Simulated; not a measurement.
# Bands of 2H-MoS₂ bilayer, 3R (AB) along high-symmetry lines

2H-MoS₂ bilayer, 3R (AB); a = 3.154 Å in the plane. The plot shows bands computed with PBE (a plane-wave cutoff of 420 eV and 18 × 18 × 1 k-points). Zero is the top of the valence band.

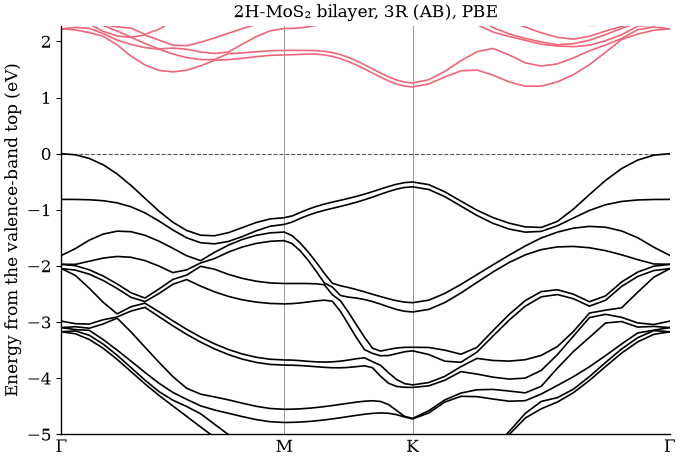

Along this path the valence-band top lies at Γ and the conduction-band bottom at K. That makes an indirect gap of 1.19 eV. Vertical transitions start at 1.69 eV, at K. Another minimum, between K and Γ (about 44 % of the way from K), lies only 13 meV higher. Gaps from PBE tend to fall short of measured ones, often by a third or more. The run leaves out spin–orbit coupling, which splits some of these bands by up to a few tenths of an eV.

| point | highest filled (eV) | lowest empty (eV) | difference (eV) |
| --- | --- | --- | --- |
| Γ | 0.00 | 2.22 | 2.22 |
| M | −1.14 | 1.76 | 2.90 |
| K | −0.51 | 1.19 | 1.69 |

Cost of the run (SCF, bands and DOS, PBE-D3(BJ), MoS2, 6 atoms, k-mesh 18×18×1, cutoff 420 eV): 44 s of wall time on 2 threads of Intel Xeon at 2.50GHz (Skylake/Cascade Lake), shared host.
